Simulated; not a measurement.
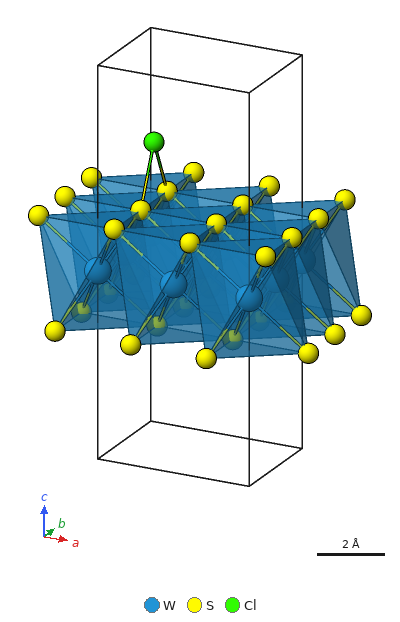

Figure 1. The input geometry (polyhedral view of the cell of the calculation, with the vacuum cut short, seen slightly off an axis; polyhedra are completed across the faces of the cell). An atom can appear more than once, as a periodic image.

# Geometry relaxation, with input and output: W$_{4}$S$_{8}$Cl (part 1 of 3)

The run: geometry relaxation of W$_{4}$S$_{8}$Cl (slab, 13 atoms in the cell). Method and program: DFT PBE+D3(BJ), scalar-relativistic, plane waves, PAW, PAW set soft_1, spin-polarised.

The input holds or restrains some coordinates. Forces given for the steps count only the free coordinates.

### The input
```yaml
crystal:
  lattice:
    - [6.3373524862, 0.0, 0.0]
    - [-3.1686762431, 5.4883082458, 0.0]
    - [0.0, 0.0, 18.6857338511]
  atoms:
    - { symbol: W, position: [0.0, 0.0, 0.2993121367] }
    - { symbol: W, position: [0.0, 0.5, 0.2993121367] }
    - { symbol: W, position: [0.5, 0.0, 0.2993121367] }
    - { symbol: W, position: [0.5, 0.5, 0.2993121367] }
    - { symbol: S, position: [0.1666666667, 0.3333333333, 0.3845572193] }
    - { symbol: S, position: [0.1666666667, 0.8333333333, 0.3845572193] }
    - { symbol: S, position: [0.6666666667, 0.3333333333, 0.3845572193] }
    - { symbol: S, position: [0.6666666667, 0.8333333333, 0.3845572193] }
    - { symbol: S, position: [0.3333333333, 0.1666666667, 0.2140670541] }
    - { symbol: S, position: [0.3333333333, 0.6666666667, 0.2140670541] }
    - { symbol: S, position: [0.8333333333, 0.1666666667, 0.2140670541] }
    - { symbol: S, position: [0.8333333333, 0.6666666667, 0.2140670541] }
    - { symbol: Cl, position: [0.1666666667, 0.5833333333, 0.4801835298], spin: 1.0 }
basis:
  ecutwfc: 420
kpoints:
  mp_grid: { grid: [6, 6, 1] }
hamiltonian:
  xc: pbe
  pseudopotentials: { kind: paw, paw: { folder: soft_1 } }
  dispersion: d3bj
scf:
  occupations: { method: gaussian, width: 0.1 }
output:
  forces: true
  eigenvalues: true
  populations: true
magnetization:
  spin_polarized: true
relax:
  adjacent_minimum: "off"
  f_tol: 0.025
  max_steps: 16
  constraints:
    - { sites: [0, 1, 2, 3, 4, 5, 6, 7, 8, 9, 10, 11] }
    - { sites: [12], fix: xy }
efield:
  axis: 3
  dipole_correction: true
  ramp_width: 0.04
```

Launch command:
```bash
dft run input.yaml --threads 4 --pin off --max-ram 12288MiB --backend cpu --events-out ev --progress --plain --runs-dir out
```

### Output
```
Engine: dft, aarch64-unknown-linux-gnu
Pseudopotentials: kind: paw
Pseudopotential: W, paw, valence charge 14, recommended cutoff 420 eV (normal), [file]
Pseudopotential: S, paw, valence charge 6, recommended cutoff 420 eV (normal), [file]
Pseudopotential: Cl, paw, valence charge 7, recommended cutoff 420 eV (normal), [file]
Functional definition: PBE
  parameter kappa = 0.804
  parameter beta = 0.06672455060314922
  exchange = pbe_x(kappa = kappa, mu = beta*pi^2/3)
  correlation = pbe_c(beta = beta)
Crystal: 13 atoms, lattice volume = 649.915 Å³
Basis set: ecut = 420 eV, 12747 PW (Γ), exchange–correlation on 90×90×250 points (8 copies of the dense FFT grid, shifted against one another)
Bands: 69, of which v1, the nominal top of the filled ones, is band 56 counted from 1 (55 counted from 0)
Symmetry: 2 space group operations
k-points: 13 of 36 (time reversal used)
Non-local potential: W, projectors of the file, l = 0: 3, l = 1: 2, l = 2: 2, l = 3: 1
Non-local potential: S, projectors of the file, l = 0: 2, l = 1: 2, l = 2: 1
Non-local potential: Cl, projectors of the file, l = 0: 2, l = 1: 2, l = 2: 1
PAW form: soft (Blöchl's): semilocal exchange-correlation on the pseudo side does not see the compensation charge
PAW one-centre angular grid: W, 590 points (default); XC on 64 Gauss nodes
PAW one-centre angular grid: S, 110 points (default); XC on 64 Gauss nodes
PAW one-centre angular grid: Cl, 110 points (default); XC on 64 Gauss nodes
Initial density: superposition of atomic densities (neutral atoms: chi_scale 0, normalization atom)
Starting moments: Σ|m| = 1 μB on 1 of 13 sites
Initial wavefunctions: pseudopotential atomic-orbital guess
Functional: x = pbe(κ = 0.804, μ = 0.2195149727645171), c = pbe(β = 0.06672455060314922)
SCF iter   1: F=—  HF=-49850.091848 eV  |F-HF|=—  |Δ(HF+E_count)|=         —  Δρ=1.45e-2 (↑1.38e-2 ↓1.45e-2)  dr2=5.62e0  dr2_m=1.06e-1  M=0.219 μB ∫|m|=0.565 μB  β_m=0.38  ethr=3.10e-3  p=0.000 e·Å  D=2.61e-7 V/Å  ΔV_dip=-0.00 eV  dr2_dipole=2.88e-2  V_vac-E_F(+/−)=5.90/5.90 eV  ⟨swp⟩=10.4  Hψ=9887  notcnv=0
Mixer restart at iter 1: flushing history
efield: sawtooth ramp at fractional position 0.8271 (placed from the atoms, in the widest stretch of the axis that holds none; the zero of the levels goes with the place), width 0.0400; the density the first Hamiltonian is built on has a dipole p = 0.000 e·Å; the dipole correction subtracts the counter field D = 2.61e-7 V/Å, which shifts the + side's vacuum level by -0.00 eV against the − side's; the planar-averaged density in the ramp window peaks in size at 4.7e-7 e/Å³
preconditioner: auto → LDOS  [metal: Δε(μ)=0.031 eV  Ē_g=8.448 eV  σ=0.100 eV  W_gap=0.17  n_scr=84 (ndim 8)  ℏωp=12.9 eV  f_vac=0.604  D(μ)=4.97/eV (n_scr^D=12)]
spin=Collinear: LDOS preconditioning applied to the charge; magnetization (m = ρ↑ − ρ↓) channel mixes plain (no charge-response kernel on spin).
SCF iter   2: F=—  HF=-49849.199903 eV  |F-HF|=—  |Δ(HF+E_count)|=   8.92e-1  Δρ=9.18e-3 (↑8.73e-3 ↓9.18e-3)  dr2=1.97e0  dr2_m=5.74e-2  M=0.133 μB ∫|m|=0.473 μB  β_m=0.49  ethr=3.10e-3  p=-0.081 e·Å  D=-2.25e-2 V/Å  ΔV_dip=0.42 eV  dr2_dipole=1.52e-2  V_vac-E_F(+/−)=5.82/5.40 eV  ⟨swp⟩=2.9  Hψ=3044  notcnv=0  defer=152
density mixer auto → msr1: a metal under ldos (density of states about μ 0.85 of a free-electron gas's, 84 screened modes)
SCF iter   3: F=—  HF=-49849.009299 eV  |F-HF|=—  |Δ(HF+E_count)|=   1.91e-1  Δρ=2.31e-3 (↑2.31e-3 ↓2.28e-3)  dr2=5.72e-2  dr2_m=8.80e-3  M=0.043 μB ∫|m|=0.270 μB  β_m=0.60  ethr=1.78e-3  p=-0.178 e·Å  D=-4.97e-2 V/Å  ΔV_dip=0.93 eV  dr2_dipole=4.24e-3  V_vac-E_F(+/−)=5.91/4.98 eV  ⟨swp⟩=3.5  Hψ=3234  notcnv=0  defer=152
SCF iter   4: F=—  HF=-49849.051686 eV  |F-HF|=—  |Δ(HF+E_count)|=         —  Δρ=1.24e-3 (↑9.89e-4 ↓1.24e-3)  dr2=3.39e-2  dr2_m=4.50e-3  M=0.007 μB ∫|m|=0.102 μB  β_m=0.60  ethr=5.15e-5  p=-0.225 e·Å  D=-6.27e-2 V/Å  ΔV_dip=1.17 eV  dr2_dipole=1.45e-5  V_vac-E_F(+/−)=6.03/4.86 eV  ⟨swp⟩=2.3  Hψ=3229  notcnv=0  defer=149
SCF iter   5: F=—  HF=-49849.047198 eV  |F-HF|=—  |Δ(HF+E_count)|=   4.49e-3  Δρ=4.73e-4 (↑4.73e-4 ↓3.62e-4)  dr2=6.03e-3  dr2_m=5.99e-4  M=0.004 μB ∫|m|=0.063 μB  β_m=0.59  ethr=3.06e-5  p=-0.222 e·Å  D=-6.18e-2 V/Å  ΔV_dip=1.16 eV  dr2_dipole=2.45e-4  V_vac-E_F(+/−)=6.08/4.93 eV  ⟨swp⟩=2.0  Hψ=2459  notcnv=0  defer=149
SCF iter   6: F=—  HF=-49849.047171 eV  |F-HF|=—  |Δ(HF+E_count)|=   2.74e-5  Δρ=3.03e-4 (↑2.32e-4 ↓3.03e-4)  dr2=1.83e-3  dr2_m=3.09e-4  M=0.003 μB ∫|m|=0.046 μB  β_m=0.59  ethr=5.43e-6  p=-0.227 e·Å  D=-6.32e-2 V/Å  ΔV_dip=1.18 eV  dr2_dipole=4.05e-5  V_vac-E_F(+/−)=6.08/4.90 eV  ⟨swp⟩=2.0  Hψ=2436  notcnv=0  defer=149
SCF iter   7: F=—  HF=-49849.047250 eV  |F-HF|=—  |Δ(HF+E_count)|=   7.90e-5  Δρ=1.82e-4 (↑1.82e-4 ↓1.75e-4)  dr2=9.14e-4  dr2_m=1.30e-4  M=0.002 μB ∫|m|=0.031 μB  β_m=0.52  ethr=1.65e-6  p=-0.226 e·Å  D=-6.30e-2 V/Å  ΔV_dip=1.18 eV  dr2_dipole=2.18e-5  V_vac-E_F(+/−)=6.07/4.90 eV  ⟨swp⟩=2.0  Hψ=2815  notcnv=0  defer=149
SCF iter   8: F=—  HF=-49849.047219 eV  |F-HF|=—  |Δ(HF+E_count)|=   3.07e-5  Δρ=9.48e-5 (↑7.59e-5 ↓9.48e-5)  dr2=1.30e-4  dr2_m=3.71e-5  M=0.001 μB ∫|m|=0.019 μB  β_m=0.48  ethr=8.24e-7  p=-0.225 e·Å  D=-6.25e-2 V/Å  ΔV_dip=1.17 eV  dr2_dipole=9.11e-6  V_vac-E_F(+/−)=6.07/4.91 eV  ⟨swp⟩=2.0  Hψ=2338  notcnv=0  defer=149
SCF iter   9: F=—  HF=-49849.047227 eV  |F-HF|=—  |Δ(HF+E_count)|=   7.95e-6  Δρ=3.85e-5 (↑3.49e-5 ↓3.85e-5)  dr2=3.94e-6  dr2_m=7.44e-6  M=0.001 μB ∫|m|=0.011 μB  β_m=0.58  ethr=1.17e-7  p=-0.225 e·Å  D=-6.26e-2 V/Å  ΔV_dip=1.17 eV  dr2_dipole=4.80e-8  V_vac-E_F(+/−)=6.08/4.91 eV  ⟨swp⟩=2.2  Hψ=2849  notcnv=0  defer=146
SCF iter  10: F=—  HF=-49849.047241 eV  |F-HF|=—  |Δ(HF+E_count)|=   1.38e-5  Δρ=1.83e-5 (↑1.83e-5 ↓1.35e-5)  dr2=6.84e-6  dr2_m=1.03e-6  M=0.000 μB ∫|m|=0.005 μB  β_m=0.55  ethr=3.55e-9  p=-0.225 e·Å  D=-6.27e-2 V/Å  ΔV_dip=1.17 eV  dr2_dipole=5.67e-7  V_vac-E_F(+/−)=6.08/4.91 eV  ⟨swp⟩=3.1  Hψ=4239  notcnv=0  defer=146
SCF iter  11: F=—  HF=-49849.047243 eV  |F-HF|=—  |Δ(HF+E_count)|=   1.92e-6  Δρ=9.06e-6 (↑6.79e-6 ↓9.06e-6)  dr2=5.93e-7  dr2_m=2.99e-7  M=0.000 μB ∫|m|=0.002 μB  β_m=0.61  ethr=3.55e-9  p=-0.225 e·Å  D=-6.26e-2 V/Å  ΔV_dip=1.17 eV  dr2_dipole=2.27e-8  V_vac-E_F(+/−)=6.08/4.91 eV  ⟨swp⟩=2.0  Hψ=2822  notcnv=0  defer=146
SCF iter  12: F=—  HF=-49849.047244 eV  |F-HF|=—  |Δ(HF+E_count)|=   6.32e-7  Δρ=4.21e-6 (↑4.21e-6 ↓3.86e-6)  dr2=1.42e-7  dr2_m=8.52e-8  M=0.000 μB ∫|m|=0.001 μB  β_m=0.62  ethr=5.34e-10  p=-0.225 e·Å  D=-6.26e-2 V/Å  ΔV_dip=1.17 eV  dr2_dipole=1.57e-8  V_vac-E_F(+/−)=6.08/4.91 eV  ⟨swp⟩=2.2  Hψ=2933  notcnv=0  defer=146
SCF iter  13: F=—  HF=-49849.047244 eV  |F-HF|=—  |Δ(HF+E_count)|=   8.23e-8  Δρ=2.17e-6 (↑2.17e-6 ↓2.05e-6)  dr2=1.41e-8  dr2_m=2.47e-8  M=0.000 μB ∫|m|=0.001 μB  β_m=0.73  ethr=1.28e-10  p=-0.225 e·Å  D=-6.26e-2 V/Å  ΔV_dip=1.17 eV  dr2_dipole=1.58e-10  V_vac-E_F(+/−)=6.08/4.91 eV  ⟨swp⟩=13.6  Hψ=8648  notcnv=0
SCF iter  14: F=-49849.047244 eV  HF=-49849.047244 eV  |F-HF|=2.53e-9  |Δ(HF+E_count)|=   6.17e-8  Δρ=1.01e-6 (↑9.63e-7 ↓1.01e-6)  dr2=1.37e-8  dr2_m=4.70e-9  M=0.000 μB ∫|m|=0.000 μB  ethr=1.27e-11  p=-0.225 e·Å  D=-6.26e-2 V/Å  ΔV_dip=1.17 eV  dr2_dipole=1.29e-10  V_vac-E_F(+/−)=6.08/4.91 eV  ⟨swp⟩=2.0  Hψ=3061  notcnv=0
WARN: the starting moments were not kept: the SCF closed with an absolute magnetisation of 2.8e-4 μB, where they sum to 1 μB in size (1 site). That is at most 0.1 of that sum. Measured as dr2_m measures the in/out step, that magnetisation stands 4.6e-9 eV from none, at or under the dr2_threshold of 1.6e-5 eV: it is no larger than a step whose dr2_m would equal this threshold. The system may hold no moment; this SCF shows only that its start led to no more than that. To try another start: raise the starting moments (crystal.atoms[].spin, magnetization.per_species, magnetization.initial_magnetization, or on a non-collinear deck that types none of these the spinor_matrix: blocks that start its atoms; where the total moment is fixed, keep their sum and leave initial_magnetization as it is; typed ones take the place of any that the run laid by itself, positive ones on a crystal's lanthanoids without a Hubbard term where scf.initial_density.shell_occupations: [] is typed) or, if the notice of its spin-set hold's release reads "site moments contracting" or "site moments show no strong build", lengthen the hold (scf.mixing.spin_hold: { on: { confirm: 4 } }). Each may lead to a state that holds a moment. A second SCF, from the converged charge density, with the starting moments and any scf.initial_density.shell_occupations laid on it anew, would have followed, and was not run: the deck does not ask for one (magnetization.retry_lost_moments is false, the default). To let it run, set magnetization.retry_lost_moments: true and run the deck again, where that key's refused combinations let it; where memory then withholds it, that run's warning says so.
SCF 1 converged in 14 iterations: F = -49849.047244 eV  dr2 = 1.37e-8
  greatest PAW one-centre occupation: 0.999 electrons in one spin orbital (limit 2), on the W atom at site 0 (counted from 0), in its partial waves of l = 0
relax step   1: F+E_penalty+E_count = -49849.04724372 eV  Δ(F+E_penalty+E_count) = +0.000e0 eV  max|allowed force component| = 2.752e0 eV/Å  Δτ_max = 0.0000 Å  (14 SCF iters, dr2 threshold 1.56e-5 eV, accepted)
Initial density: handed on by an earlier stage of this run
Starting moments: Σ|m| = 1 μB on 1 of 13 sites; this step starts from the density that it was given
Initial wavefunctions: those handed on with the density
iter 1 solved again at ethr=2.72e-4 eV; its pass at ethr=3.10e-3 eV (dr2=3.02e-1 eV) is discarded
```

Time and hardware: the PBE+D3(BJ) relaxation behind this (13 atoms in its input) took 3.3 min of wall time on 4 threads of Arm Neoverse V1, with a peak memory of 1.8 GiB. The host was shared with other jobs. The program was a development build.
